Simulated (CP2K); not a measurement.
# The O K edge of 2-vinylfuran in the gas phase

2-vinylfuran (C₆H₆O) as a free molecule: its O 1s excitations, computed by linear-response time-dependent DFT in CP2K (PBE with 45 % exact exchange, aug-cc-pVDZ basis) at a relaxed geometry; the core level is corrected by the GW2X method. Each line is drawn as a Gaussian of 0.5 eV full width. The dashed line marks the ionisation threshold.

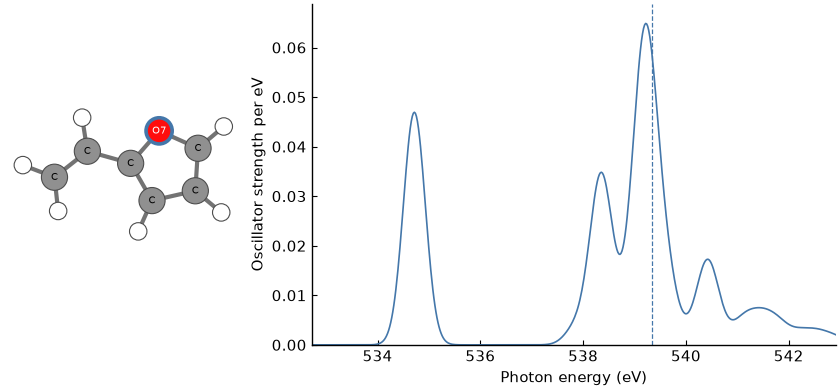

The first maximum lies at 534.7 eV, 4.6 eV below the threshold at 539.3 eV. Measured lines are widened by vibrations, which aren't included, and lines and thresholds may lie up to about 3 eV away. Above the threshold the continuum is cut into single lines by the finite basis, so their positions mean little.

Measured cost: 34 s on 2 threads of Arm Neoverse V1, shared host (CP2K, core-level spectrum, PBEh(45%), all-electron, C6H6O, 13 atoms, basis aug-cc-pVDZ).
